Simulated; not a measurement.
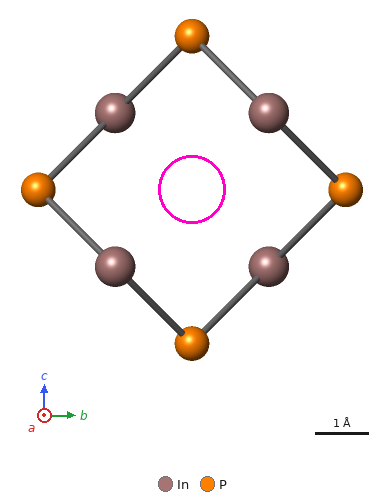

Perfect InP. The picture is a ball-and-stick view of the atoms within 4.6 Å of one point, in a slice 3.4 Å thick across the line of sight, seen along the a axis.

Computed with DFT, PBEsol, PAW, plane waves. Settings: plane-wave cutoff 420 eV; k-point mesh 1 × 1 × 1; mesh shifted by (0.25, 0.25, 0.25); no spin polarisation. Fermi-Dirac smearing of 0.01 eV. A uniform background neutralises the charged cell. The axes drawn are those of the host's conventional cell.

An extra lithium atom is put between the host's atoms (an interstitial) at the ringed place, in charge state +1. The supercell has 64 sites, and the atoms are relaxed at the host's cell.

**Predict the relaxed surroundings of the defect.**

The Li atom starts with 4 In at 2.54 to 2.55 Å, 6 P at 2.93 to 2.94 Å around its place and ends with 4 In at 2.72 to 2.73 Å, 6 P at 2.89 to 2.90 Å. Of the host's atoms, an indium atom moves furthest from its site, by 0.18 Å.

The relaxed defect, seen from the same direction:

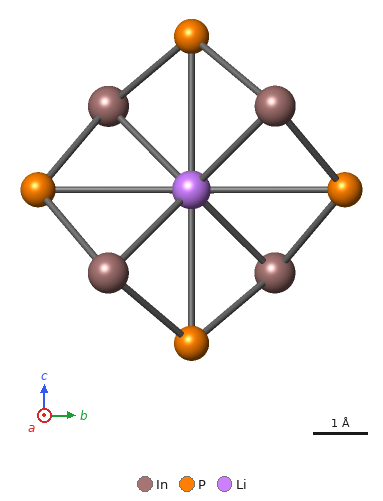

Limits of the set-up: the cell is charged, on a uniform background, and energies carry no finite-size correction.

Cost: the PBEsol relaxation behind this (65 atoms in its input) took 3.9 s on one NVIDIA GB200 GPU, with 8 threads of Arm Neoverse V2. Command: `dft run in.yaml --threads 8 --pin off --max-ram 118750MiB --runs-dir r --events-out ev --progress --plain --backend cuda --devices 0, --max-vram 170GiB`. The machine was shared with other jobs. The program was a development build.
